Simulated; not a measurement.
## BaNaBr3 (cubic perovskite) (Pm-3m): G0W0 under other settings

A base run on BaNaBr3 (cubic perovskite) (Pm-3m), then changed inputs.

Main program and level: unnamed code; G0W0 on PBE, plane waves, PAW.

The structure was built from a prototype and need not be the compound's stable phase.

## 1. Starting point

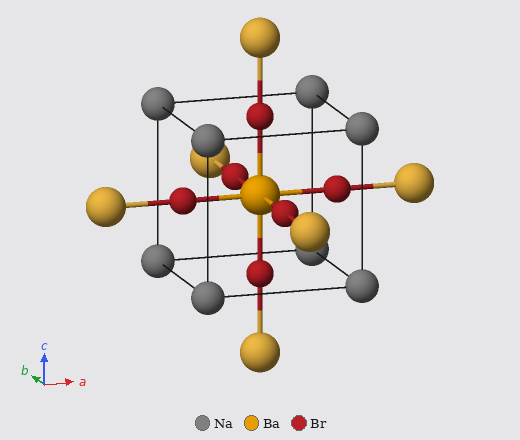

The cell as given, slightly off an axis (sodium grey, barium orange, bromine red). Some periodic images of atoms are drawn too.

The structure was relaxed with PBE. The structure type comes from a generator and need not be one that this composition takes. The runs that relaxed it are not among those shown. Spin-orbit coupling is left out unless a step names it. The default PAW set here is soft_2. Its files were made with PBE.

## 2. The base run: 2×2×2 mesh, 739 empty bands, screening to 120 eV

G0W0 replaces the xc potential by the self-energy, built once from these orbitals. Only a window of levels is corrected, while the sums run over the empty bands that the input names.

The input, input.yaml:

```yaml
crystal:
  lattice:
    - [6.2793234105, 0.0, 0.0]
    - [0.0, 6.2793234105, 0.0]
    - [0.0, 0.0, 6.2793234105]
  atoms:
    - { symbol: Na, position: [0.0, 0.0, 0.0] }
    - { symbol: Ba, position: [0.5, 0.5, 0.5] }
    - { symbol: Br, position: [0.5, 0.5, 0.0] }
    - { symbol: Br, position: [0.5, 0.0, 0.5] }
    - { symbol: Br, position: [0.0, 0.5, 0.5] }
kpoints:
  mp_grid: { grid: [2, 2, 2] }
hamiltonian:
  xc: pbe
scf:
  occupations: { method: fixed }
gw:
  n_empty_bands: 739
  ecut_chi: 120.0
  qp_bands: [v2, c2]
  qp_kpoints: band_edges
  screening: { model: contour_deformation }
```

Run with:

```
> dft run input.yaml --threads 4 --pin off --max-ram 17510MiB --backend cpu --events-out ev --progress --plain --runs-dir out
```

Numbers of over 12 decimals in the logs are rounded to 6 here.

The log of the run:

```text
Engine: dft, aarch64-unknown-linux-gnu
Pseudopotentials: kind: paw
Pseudopotential: Na, paw, valence charge 9, recommended cutoff 420 eV (normal), Na.paw
Pseudopotential: Ba, paw, valence charge 10, recommended cutoff 420 eV (normal), Ba.paw
Pseudopotential: Br, paw, valence charge 7, recommended cutoff 420 eV (normal), Br.paw
Functional definition: PBE
  parameter kappa = 0.804
  parameter beta = 0.066725
  exchange = pbe_x(kappa = kappa, mu = beta*pi^2/3)
  correlation = pbe_c(beta = beta)
Crystal: 5 atoms, lattice volume = 247.593 Å³
Basis set: ecut = 420 eV, 4945 PW (Γ)
Bands: 25, of which v1, the nominal top of the filled ones, is band 20 counted from 1 (19 counted from 0)
Symmetry: 48 space group operations
Space group: Pm-3m (ITA 221), of the structure as read, at distance tolerance 6.3e-5 Å
k-points: 4 of 8
Non-local potential: Na, projectors of the file, l = 0: 3, l = 1: 2, l = 2: 1
Non-local potential: Ba, projectors of the file, l = 0: 3, l = 1: 2, l = 2: 2, l = 3: 2
Non-local potential: Br, projectors of the file, l = 0: 2, l = 1: 2, l = 2: 2
PAW form: soft (Blöchl's): semilocal exchange-correlation on the pseudo side does not see the compensation charge
PAW one-centre angular grid: Na, 110 points (default); XC on 64 Gauss nodes
PAW one-centre angular grid: Ba, 194 points (default); XC on 64 Gauss nodes
PAW one-centre angular grid: Br, 110 points (default); XC on 64 Gauss nodes
Initial density: superposition of atomic densities (neutral atoms: chi_scale 0, normalization atom), corrected by the library's trained network
Initial wavefunctions: pseudopotential atomic-orbital guess
Functional: x = pbe(κ = 0.804, μ = 0.219515), c = pbe(β = 0.066725)
SCF iter   1: F=—  HF=-15793.817499 eV  |F-HF|=—  |Δ(HF+E_count)|=         —  Δρ=7.47e-4  dr2=2.09e-3  ethr=1.77e-3  ⟨swp⟩=5.2  Hψ=447  notcnv=0  defer=9
preconditioner: auto → Resta (q_TF=auto, 2.013 Å⁻¹)  ε∞=2.5  [insulator: Δε(μ)=2.895 eV  Ē_g=10.429 eV  n_scr=32 (ndim 8)  ℏωp=12.9 eV  f_vac=0.257  ε∞_Penn≈2.5]
SCF iter   2: F=—  HF=-15793.814792 eV  |F-HF|=—  |Δ(HF+E_count)|=   2.71e-3  Δρ=3.87e-4  dr2=6.42e-4  ethr=5.22e-6  ⟨swp⟩=3.8  Hψ=248  notcnv=0  defer=11
SCF iter   3: F=—  HF=-15793.814957 eV  |F-HF|=—  |Δ(HF+E_count)|=   1.65e-4  Δρ=9.90e-5  dr2=4.19e-5  ethr=1.61e-6  ⟨swp⟩=3.0  Hψ=193  notcnv=0  defer=10
SCF iter   4: F=—  HF=-15793.814955 eV  |F-HF|=—  |Δ(HF+E_count)|=   2.45e-6  Δρ=3.70e-5  dr2=4.59e-6  ethr=1.05e-7  ⟨swp⟩=2.0  Hψ=186  notcnv=0  defer=9
SCF iter   5: F=—  HF=-15793.814955 eV  |F-HF|=—  |Δ(HF+E_count)|=   2.44e-7  Δρ=1.37e-5  dr2=3.99e-7  ethr=1.15e-8  ⟨swp⟩=2.0  Hψ=158  notcnv=0  defer=9
SCF iter   6: F=-15793.814955 eV  HF=-15793.814955 eV  |F-HF|=5.55e-8  |Δ(HF+E_count)|=   4.05e-7  Δρ=2.77e-6  dr2=1.56e-8  ethr=2.50e-10  ⟨swp⟩=14.0  Hψ=528  notcnv=0
SCF 1 converged in 6 iterations: F = -15793.814955 eV  dr2 = 1.56e-8
[...]
NSCF: frozen V_eff on 4 k-points
G₀W₀ screening: q 1/4
[... further progress lines ...]
SCF converged after 6 iterations
Free energy (F): -15793.814955 eV
Harris-Foulkes:  -15793.814955 eV  (|F-HF|=5.55e-8)
Internal energy: -15793.814955 eV  (E = F + TS)
E sigma→0 (E₀):  -15793.814955 eV
Fermi energy:    -0.029305 eV
--- Per-component energies (eV) ---
  E_band       = -453.485187
  E_kinetic    = 690.243844
  E_local      = -2898.552065  (includes V_loc(G=0)·N_el)
  E_nonlocal   = 382.278174
  E_hartree    = 990.426134
  E_xc         = -1001.791023
  E_vxc        = -497.734037  (∫ρ·V_xc dr)
  E_paw        = -12228.817464  (= ΣΔE_a)
  E_vpaw       = -110.577805  (= ΣTr[D̂ρ^β])
  E_aug_tail   = -0.000006  (compensation charges beyond the density's cutoff)
  E_ewald      = -1727.602549
  E_smearing   = -0.000000  (= −TS)
  E_closure    = 0.000000  (closes the sum)
  Σ components = -15793.814955   (vs F -15793.814955, Δ=0.00e0)
--- Band table (eV) ---
  k-point 0: bands = [... 16 lower, -0.3788, -0.2007, -0.2007, -0.2007, 2.8207, 5.0630, 5.0630, 5.0630, ... 1 higher]
  k-point 1: bands = [... 16 lower, -0.6019, -0.4415, -0.2371, -0.2371, 3.7791, 4.8697, 5.1517, 5.8603, ... 1 higher]
  k-point 2: bands = [... 16 lower, -0.5585, -0.5585, -0.3848, -0.0330, 3.9798, 5.8134, 5.8134, 6.0916, ... 1 higher]
  k-point 3: bands = [... 16 lower, -1.1401, -0.0293, -0.0293, -0.0293, 3.5547, 6.7385, 6.7385, 6.7385, ... 1 higher]
--- G₀W₀: contour deformation, 6 samples at zero and on the imaginary axis and 2 off it, 8 q-points, 739 empty bands' worth ---
  eigenvalues of the whole cell's RPA ε∞ on this k-mesh (on a slab, of 1 + 4πα/V) = 2.5447, 2.5447, 2.5447; static W/v taken at q = 0 is 0.392981
  bands read: the sum over 759 bands ends inside a degenerate multiplet in 1 slot, whose members it reads at an even weight; the widest, k=3: bands 759 to 760 (counted from 1) at 1/2 each
  gw.qp_kpoints: band_edges: 4 of 4 stored k-points solved, in 1 pass; an edge of the gap read off the rows below is read off those points alone
    ik  band        ε_KS         Σx   Σc(E_QP)       V_xc       Z   E_QP_lin       E_QP  E_QP is
     0    19     -0.2007   -19.7473     2.1788   -15.9116  0.7755    -1.9227    -1.8576  root
     0    20     -0.2007   -19.7473     2.1788   -15.9116  0.7755    -1.9227    -1.8576  root
     0    21      2.8207    -2.2042    -2.4511    -5.3059  0.8523     3.4776     3.4713  root
     0    22      5.0630    -4.9405    -3.4579    -9.2533  0.8216     5.9290     5.9177  root
     1    19     -0.2371   -19.6593     2.1974   -15.7974  0.7746    -1.9688    -1.9017  root
     1    20     -0.2371   -19.6593     2.1974   -15.7974  0.7746    -1.9688    -1.9017  root
     1    21      3.7791    -3.3051    -2.5029    -6.6301  0.8394     4.6139     4.6011  root
     1    22      4.8697    -2.8138    -2.6970    -6.0273  0.8419     5.3904     5.3862  root
[...]
3    19     -0.0293   -19.2929     2.2000   -15.4313  0.7708    -1.7594    -1.6909  root
     3    20     -0.0293   -19.2929     2.2000   -15.4313  0.7708    -1.7594    -1.6909  root
     3    21      3.5547    -1.7742    -2.4824    -5.0738  0.8496     4.3837     4.3719  root
     3    22      6.7385    -4.9522    -3.0714    -8.7512  0.8132     7.4798     7.4661  root
```

Run time: 88 s. Hardware: 4 threads of Arm Neoverse V1, shared host; peak memory 4 GiB.

Numbers from this step:

```
bands summed                                 : 759
RPA ε∞ on this mesh (eigenvalues)            : 2.545, 2.545, 2.545
plane waves in the screening matrix          : 739
q-points in the mesh                         : 8
G0W0 gap on the mesh                         : 5.162 eV
k of the valence top                         : -0.5, -0.5, -0.5
k of the conduction bottom                   : 0, 0, 0
starting gap on the mesh                     : 2.850 eV
Z at the valence top                         : 0.7708
Z at the conduction bottom                   : 0.8523
least direct G0W0 gap on the computed points : 5.329 eV
```

The gap on the mesh goes from 2.85 eV to 5.16 eV, a correction of +2.31 eV. Between the two edge states, bare exchange in place of the xc potential would open the gap by 6.96 eV, and correlation takes back 4.65 eV.

## 3. Variant: wider window of levels

input.yaml: that of step 2 with these lines changed.

```diff
@@ -18,6 +18,6 @@
 gw:
-  n_empty_bands: 739
-  ecut_chi: 120.0
-  qp_bands: [v2, c2]
-  qp_kpoints: band_edges
+  n_empty_bands: 562
+  ecut_chi: 100
+  qp_bands: [v6, c6]
+  qp_kpoints: [[0, 0, 0]]
   screening: { model: contour_deformation }
```

The log of the run:

```text
[...]
Crystal: 5 atoms, lattice volume = 247.593 Å³
Basis set: ecut = 420 eV, 4945 PW (Γ)
Bands: 25, of which v1, the nominal top of the filled ones, is band 20 counted from 1 (19 counted from 0)
Symmetry: 48 space group operations
[...]
k-points: 4 of 8
[...]
SCF iter   1: F=—  HF=-15793.817499 eV  |F-HF|=—  |Δ(HF+E_count)|=         —  Δρ=7.47e-4  dr2=2.09e-3  ethr=1.77e-3  ⟨swp⟩=5.2  Hψ=447  notcnv=0  defer=9
[...]
SCF iter   6: F=-15793.814955 eV  HF=-15793.814955 eV  |F-HF|=5.55e-8  |Δ(HF+E_count)|=   4.05e-7  Δρ=2.77e-6  dr2=1.56e-8  ethr=2.50e-10  ⟨swp⟩=14.0  Hψ=528  notcnv=0
SCF 1 converged in 6 iterations: F = -15793.814955 eV  dr2 = 1.56e-8
[...]
NSCF: frozen V_eff on 4 k-points
G₀W₀ screening: q 1/4
[... further progress lines ...]
SCF converged after 6 iterations
Free energy (F): -15793.814955 eV
[...]
Internal energy: -15793.814955 eV  (E = F + TS)
E sigma→0 (E₀):  -15793.814955 eV
Fermi energy:    -0.029305 eV
[...]
--- Band table (eV) ---
  k-point 0: bands = [... 16 lower, -0.3788, -0.2007, -0.2007, -0.2007, 2.8207, 5.0630, 5.0630, 5.0630, ... 1 higher]
  k-point 1: bands = [... 16 lower, -0.6019, -0.4415, -0.2371, -0.2371, 3.7791, 4.8697, 5.1517, 5.8603, ... 1 higher]
  k-point 2: bands = [... 16 lower, -0.5585, -0.5585, -0.3848, -0.0330, 3.9798, 5.8134, 5.8134, 6.0916, ... 1 higher]
  k-point 3: bands = [... 16 lower, -1.1401, -0.0293, -0.0293, -0.0293, 3.5547, 6.7385, 6.7385, 6.7385, ... 1 higher]
[...]
0    15     -0.3788   -18.7733     2.3792   -14.7711  0.7680    -2.0732    -2.0018  root
     0    16     -0.3788   -18.7733     2.3792   -14.7711  0.7680    -2.0732    -2.0018  root
     0    17     -0.3788   -18.7733     2.3792   -14.7711  0.7680    -2.0732    -2.0018  root
     0    18     -0.2007   -19.7473     2.2712   -15.9116  0.7763    -1.8221    -1.7652  root
     0    19     -0.2007   -19.7473     2.2712   -15.9116  0.7763    -1.8221    -1.7652  root
     0    20     -0.2007   -19.7473     2.2712   -15.9116  0.7763    -1.8221    -1.7652  root
     0    21      2.8207    -2.2042    -2.4432    -5.3059  0.8523     3.4857     3.4792  root
     0    22      5.0630    -4.9405    -3.4266    -9.2533  0.8218     5.9613     5.9491  root
     0    23      5.0630    -4.9405    -3.4266    -9.2533  0.8218     5.9613     5.9491  root
     0    24      5.0630    -4.9405    -3.4266    -9.2533  0.8218     5.9613     5.9491  root
     0    25      6.3496    -6.1623    -3.5465   -10.7764  0.8181     7.4356     7.4170  root
     0    26      6.3496    -6.1623    -3.5465   -10.7764  0.8181     7.4356     7.4170  root
```

Run time: 38 s. Hardware: 4 threads; peak memory 2.9 GiB; 2.4 min of CPU time.

Absolute levels on the run's own zero. QP, by row:

| k index | band | KS (eV) | Sigma_x (eV) | Sigma_c (eV) | Vxc (eV) | Z | QP linearised (eV) | QP (eV) | source | doubts |
| --- | --- | --- | --- | --- | --- | --- | --- | --- | --- | --- |
| 0 | 15 | -0.3788 | -18.77 | 2.379 | -14.77 | 0.768 | -2.073 | -2.002 | root |  |
| 0 | 16 | -0.3788 | -18.77 | 2.379 | -14.77 | 0.768 | -2.073 | -2.002 | root |  |
| 0 | 17 | -0.3788 | -18.77 | 2.379 | -14.77 | 0.768 | -2.073 | -2.002 | root |  |
| 0 | 18 | -0.2007 | -19.75 | 2.271 | -15.91 | 0.7763 | -1.822 | -1.765 | root |  |
| 0 | 19 | -0.2007 | -19.75 | 2.271 | -15.91 | 0.7763 | -1.822 | -1.765 | root |  |
| 0 | 20 | -0.2007 | -19.75 | 2.271 | -15.91 | 0.7763 | -1.822 | -1.765 | root |  |
| 0 | 21 | 2.821 | -2.204 | -2.443 | -5.306 | 0.8523 | 3.486 | 3.479 | root |  |
| 0 | 22 | 5.063 | -4.941 | -3.427 | -9.253 | 0.8218 | 5.961 | 5.949 | root |  |
| 0 | 23 | 5.063 | -4.941 | -3.427 | -9.253 | 0.8218 | 5.961 | 5.949 | root |  |
| 0 | 24 | 5.063 | -4.941 | -3.427 | -9.253 | 0.8218 | 5.961 | 5.949 | root |  |
| 0 | 25 | 6.35 | -6.162 | -3.546 | -10.78 | 0.8181 | 7.436 | 7.417 | root |  |
| 0 | 26 | 6.35 | -6.162 | -3.546 | -10.78 | 0.8181 | 7.436 | 7.417 | root |  |

Against the base:

| setting | base | variant |
| --- | --- | --- |
| empty bands | 739 | 562 |
| screening cutoff (eV) | 120.0 | 100 |
| levels asked | v2 to c2 | v6 to c6 |
| points asked | band edges | [[0, 0, 0]] |

## 4. Variant: wavefunction cutoff

input.yaml: that of step 3 with these lines changed.

```diff
@@ -20,4 +20,6 @@
   ecut_chi: 100
-  qp_bands: [v6, c6]
-  qp_kpoints: [[0, 0, 0]]
+  qp_bands: [v2, c2]
+  qp_kpoints: band_edges
   screening: { model: contour_deformation }
+basis:
+  ecutwfc: 300
```

The log of the run:

```text
Warning: basis.ecutwfc = 300 eV is below the records' recommended 420 eV, and the density's cutoff is lower with it unless basis.ecutrho_ratio is high enough to keep the records' density cutoff: compare with a run at a higher cutoff
[...]
Crystal: 5 atoms, lattice volume = 247.593 Å³
Basis set: ecut = 300 eV, 2945 PW (Γ)
Bands: 25, of which v1, the nominal top of the filled ones, is band 20 counted from 1 (19 counted from 0)
Symmetry: 48 space group operations
[...]
k-points: 4 of 8
[...]
SCF iter   1: F=—  HF=-15793.702099 eV  |F-HF|=—  |Δ(HF+E_count)|=         —  Δρ=1.42e-3  dr2=2.79e-3  ethr=1.77e-3  ⟨swp⟩=5.0  Hψ=426  notcnv=0  defer=9
[...]
SCF iter   6: F=-15793.700085 eV  HF=-15793.700085 eV  |F-HF|=4.72e-8  |Δ(HF+E_count)|=   2.08e-7  Δρ=1.90e-6  dr2=1.05e-8  ethr=2.50e-10  ⟨swp⟩=12.2  Hψ=465  notcnv=0
SCF 1 converged in 6 iterations: F = -15793.700085 eV  dr2 = 1.05e-8
[...]
G₀W₀ screening: q 1/4
[... further progress lines ...]
SCF converged after 6 iterations
Free energy (F): -15793.700085 eV
[...]
Internal energy: -15793.700085 eV  (E = F + TS)
E sigma→0 (E₀):  -15793.700085 eV
Fermi energy:    -0.030587 eV
[...]
--- Band table (eV) ---
  k-point 0: bands = [... 16 lower, -0.3799, -0.2019, -0.2019, -0.2019, 2.8215, 5.0637, 5.0637, 5.0637, ... 1 higher]
  k-point 1: bands = [... 16 lower, -0.6029, -0.4428, -0.2381, -0.2381, 3.7806, 4.8689, 5.1526, 5.8615, ... 1 higher]
  k-point 2: bands = [... 16 lower, -0.5597, -0.5597, -0.3860, -0.0343, 3.9826, 5.8111, 5.8111, 6.0924, ... 1 higher]
  k-point 3: bands = [... 16 lower, -1.1413, -0.0306, -0.0306, -0.0306, 3.5576, 6.7367, 6.7367, 6.7367, ... 1 higher]
[...]
0    19     -0.2019   -19.7477     2.2735   -15.9126  0.7764    -1.8202    -1.7636  root
     0    20     -0.2019   -19.7477     2.2735   -15.9126  0.7764    -1.8202    -1.7636  root
     0    21      2.8215    -2.2013    -2.4418    -5.3006  0.8524     3.4855     3.4790  root
     0    22      5.0637    -4.9380    -3.4229    -9.2510  0.8219     5.9661     5.9538  root
     1    19     -0.2381   -19.6599     2.2904   -15.7982  0.7754    -1.8679    -1.8094  root
     1    20     -0.2381   -19.6599     2.2904   -15.7982  0.7754    -1.8679    -1.8094  root
     1    21      3.7806    -3.3020    -2.4808    -6.6229  0.8397     4.6340     4.6206  root
     1    22      4.8689    -2.8059    -2.6815    -6.0178  0.8420     5.4037     5.3992  root
[...]
3    19     -0.0306   -19.2937     2.2892   -15.4328  0.7716    -1.6623    -1.6023  root
     3    20     -0.0306   -19.2937     2.2892   -15.4328  0.7716    -1.6623    -1.6023  root
     3    21      3.5576    -1.7693    -2.4766    -5.0641  0.8497     4.3877     4.3758  root
     3    22      6.7367    -4.9223    -3.0213    -8.7089  0.8136     7.5167     7.5020  root
```

Elapsed: 38 s, on 4 threads; peak memory 2.4 GiB; 2.4 min of CPU time.

The G0W0 gap on the mesh is 5.081 eV.

Against the base:

| setting | base | variant |
| --- | --- | --- |
| empty bands | 739 | 562 |
| screening cutoff (eV) | 120.0 | 100 |
| typed cutoff | - | 300 |

| quantity | variant | base |
| --- | --- | --- |
| starting gap on the mesh | 2.852 | 2.850 |
| G0W0 gap on the mesh | 5.081 | 5.162 |
| least direct G0W0 gap on the computed points | 5.243 | 5.329 |
| Z at the valence top | 0.772 | 0.771 |
| Z at the conduction bottom | 0.852 | 0.852 |

## 5. What came out

| Item | Value |
| --- | --- |
| base | 5.16 eV, 88 s |
| wider window of levels | direct gap at the listed points 5.24 eV, 38 s |
| wavefunction cutoff | 5.08 eV, 38 s |

**Reading.** Wider window of levels: only the listed points were computed; the least direct gap there is 5.24 eV, with empty bands, screening cutoff, levels asked and points asked changed against the base. Wavefunction cutoff: the gap moves by −0.08 eV and the time by a factor of 0.43 (the plane-wave cutoff goes from 420 to 300 eV). The variant differs from the base in empty bands, screening cutoff and typed cutoff together, so the change can't be laid to one of them. All runs here use a coarse mesh and modest cutoffs; they test settings and are not final values. The 2×2×2 mesh is coarse for this cell (its supercell is 13 Å along the shortest edge). The RPA ε∞ on it, from the PBE start, is 2.54; such meshes misread the long-range screening, most where the gap is narrow. This is the ideal cubic cell; many perovskites, halides above all, are cubic only on average, and local tilts or off-centring can widen the gap. The many-body steps are scalar-relativistic: spin-orbit coupling is not in them.

[Paths, hosts, dates, memory and timing lines, banners, echoed tables and standing remarks are left out of the program output.]

[Logs are printed without paths, hosts, clocks, repeated set-up lines and the standing remarks that a program may print on its own settings, such as how far it seeks lower states.]

[Runs of the session that timed out or met a known fault of the program may be left out.]

[Cells called generated may have been cut or substituted from an entry of the Crystallography Open Database or the Materials Project.]

[Hosts, paths, dates, database ids (printed as entryN), source tags and the programs' standing remarks are cut or masked in the printed files.]
